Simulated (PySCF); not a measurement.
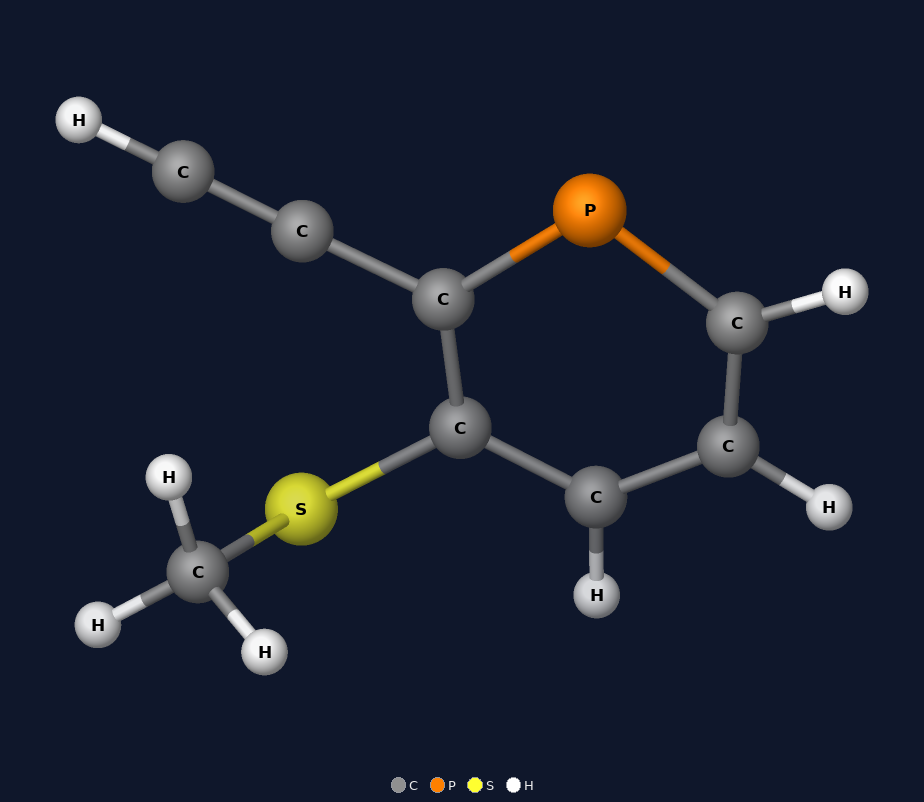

Computed geometry: GFN2-xTB optimisation. No frequency run is at hand to confirm it as a minimum. Method: PBE0/pcSseg-1, gas phase (PySCF 2.14.0).

What does the calculation give?

The species is C₈H₇PS (`C#Cc1pcccc1SC`).
- dipole moment: 1.61 D
- HOMO energy (Kohn–Sham orbital): −6.57 eV
- LUMO energy (Kohn–Sham orbital): −2.04 eV
- HOMO–LUMO gap: 4.53 eV

The geometry is semi-empirical. Around P such bond lengths and angles can be off by a tenth of an ångström or more and by several degrees, and values that hang on the shape move with them.

Timing: the PBE0/pcSseg-1 NMR shielding run behind this (17 atoms in its input) took 58 s of wall time on one thread of Arm Neoverse V1, with a peak memory of 0.98 GiB. The host was shared, so the time is rough.
